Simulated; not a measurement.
```sh
dft run in.yaml --threads 2 --pin off --events-out ev --progress --plain --max-ram 4352MiB
```

```yaml
crystal:
  periodic: [false, false, false]
  atoms:
    - {symbol: C, position_ang: [-0.298475, 0.438493, -0.954222]}
    - {symbol: In, position_ang: [-0.774631, -1.086782, 2.367997]}
    - {symbol: O, position_ang: [0.055114, -0.594923, -0.055621]}
    - {symbol: H, position_ang: [-1.277214, 0.188789, -1.363759]}
    - {symbol: H, position_ang: [0.418521, 0.507170, -1.777967]}
    - {symbol: H, position_ang: [-0.364693, 1.411919, -0.457284]}
    - {symbol: H, position_ang: [0.870085, -0.374361, 0.420248]}
    - {symbol: H, position_ang: [1.067360, -0.637285, 2.335004]}
basis:
  gaussian: {orbitals: def2-TZVPP}
hamiltonian: {xc: pbe0, dispersion: d4}
output: {orbitals: {seedname: orbitals}}
```

Describe the molecule in this file.

It has 8 atoms: 1 carbon, 5 hydrogen, 1 indium and 1 oxygen (CH5InO). Judged by distances it falls into 2 fragments: CH4O, InH. This geometry has C1 symmetry. Coordination: 1 C tetrahedral; 1 O bent.

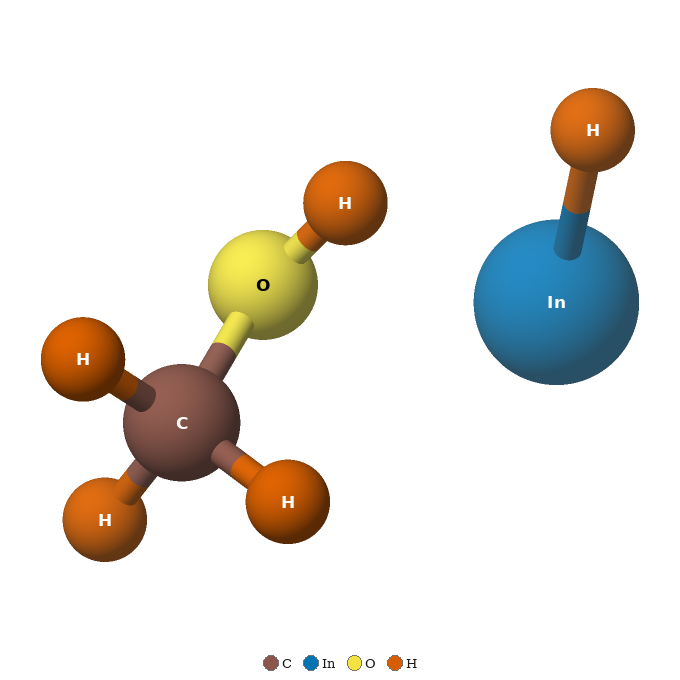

The PBE0-D4/def2-TZVPP run behind this (8 atoms in its input) needed 2.1 s of wall time on 2 threads of Arm Neoverse V2. The host was shared with other jobs. The program was a development build.
